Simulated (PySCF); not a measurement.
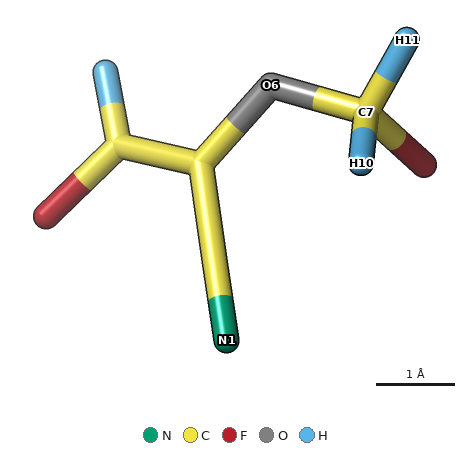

*The input geometry (stick view, seen at a tilt; atoms are numbered from 1 in the order of the input).*

Bond lengths as drawn: C–C 1.34 to 1.42 Å, C–F 1.33 to 1.37 Å, C–H 1.08 to 1.10 Å, C–N 1.15 Å and C–O 1.38 Å.

# Run report: C4H3F2NO, excited-state calculation

The run: excited-state calculation of C4H3F2NO. Method and program: TDDFT B97-D/def2-SVPD, vertical, gas phase, core orbitals frozen in the response (PySCF 2.14.0).

The geometry comes from this level: GFN2-xTB. It belongs to a series of runs on one base structure; here: B97-D/def2-SVPD; 1 states; conv 1e-07.

**Log**
```
final grid: 106360 points
cycle   1  E = -483.0525761962  dE =  1.171e+00  |g| = 8.584e-01  |ddm| = 5.432e+00
cycle   2  E = -482.3842397986  dE =  6.683e-01  |g| = 1.966e+00  |ddm| = 3.664e+00
cycle   3  E = -483.1419925384  dE = -7.578e-01  |g| = 4.463e-01  |ddm| = 3.137e+00
cycle   4  E = -483.1857920399  dE = -4.380e-02  |g| = 1.310e-01  |ddm| = 6.045e-01
cycle   5  E = -483.1892104906  dE = -3.418e-03  |g| = 3.945e-02  |ddm| = 2.302e-01
cycle   6  E = -483.1894785952  dE = -2.681e-04  |g| = 1.979e-02  |ddm| = 7.395e-02
cycle   7  E = -483.1895563401  dE = -7.774e-05  |g| = 7.208e-03  |ddm| = 3.000e-02
cycle   8  E = -483.1895695776  dE = -1.324e-05  |g| = 1.983e-03  |ddm| = 1.093e-02
cycle   9  E = -483.1895703159  dE = -7.383e-07  |g| = 5.216e-04  |ddm| = 2.384e-03
cycle  10  E = -483.1895703735  dE = -5.758e-08  |g| = 1.581e-04  |ddm| = 7.632e-04
converged SCF energy = -483.1895703735

Static polarisability (au): isotropic 61.507, principal 42.221 64.174 78.125

Singlet excitations
state   eV       nm        f      main configurations
  1   5.1957    238.6   0.00239   H->L+1 0.99

Triplet excitations (Tamm-Dancoff, eV): 3.3260 4.9755 5.8798 5.9966 6.2498
```

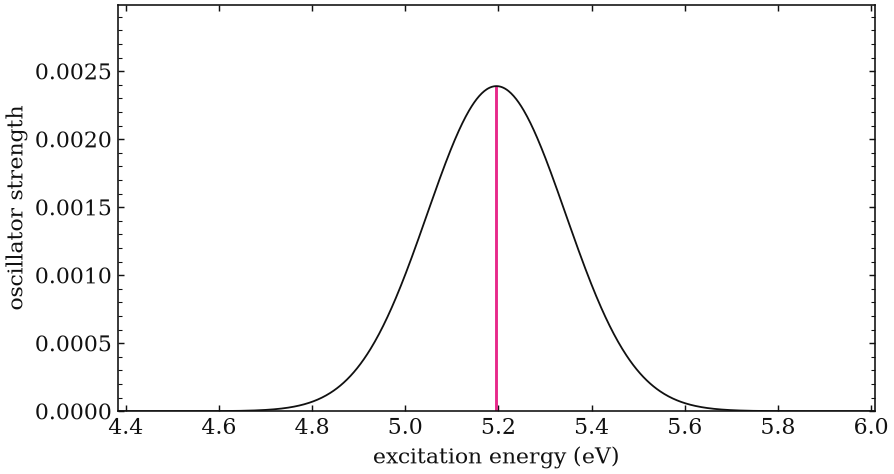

*Computed excitations as sticks (degenerate states added up, dark ones marked on the axis), with a Gaussian envelope of 0.35 eV full width at half maximum, scaled to the tallest.*

Of the 1 states the lowest lies at 5.20 eV (f = 0.002); the strongest line is at 5.20 eV, or 239 nm (f = 0.002).

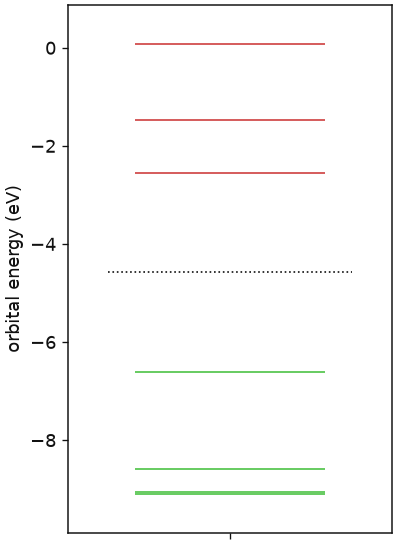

*Orbital energies near the frontier; the dotted line parts filled from empty levels, and levels within 0.02 eV of each other stand side by side.*

Highest filled −6.60 eV, lowest empty −2.55 eV, 4.05 eV apart.

This output came from the following input.

**The input**
```
{"job": {"kind": "uv", "xc": "B97-D", "basis": "def2-SVPD", "nstates": 1, "ntriplets": 5, "tda": false, "scf": {"conv": 1e-07}}, "charge": 0, "multiplicity": 1}
N      0.220707     2.302178    -1.018966
C      0.418903     1.272393    -0.559090
C      0.653227    -0.003518     0.020403
C      1.866985    -0.568641    -0.003886
F      2.916293     0.045915    -0.543743
O     -0.372895    -0.676565     0.647281
C     -1.659170    -0.259849     0.379658
F     -2.015849    -0.589898    -0.898407
H      2.091814    -1.534871     0.420045
H     -1.797381     0.828261     0.472233
H     -2.317211    -0.812736     1.058509
```

The first line tells a small driver script what to run in PySCF; the rest is the geometry in Å.

Launched with:
```bash
OMP_NUM_THREADS=1 python <driver script> task.json out
```

**Key numbers**

| quantity | value |
| --- | --- |
| outcome | converged |
| total energy | −483.189570 hartree |
| HOMO | −6.60 eV |
| LUMO | −2.55 eV |
| dipole moment | 3.61 D |
| mean polarisability | 61.51 a.u. |
| lowest singlet excitation | 5.20 eV |
| hardware | 1 CPU thread, shared host |
| wall time | 22 s |
| peak memory | 0.61 GiB |

**Remarks**

Settings chosen away from the usual ones: B97-D/def2-SVPD; 1 states; conv 1e-07.

Hardware used: one thread of AMD EPYC 7B13. The machine was shared with other jobs.
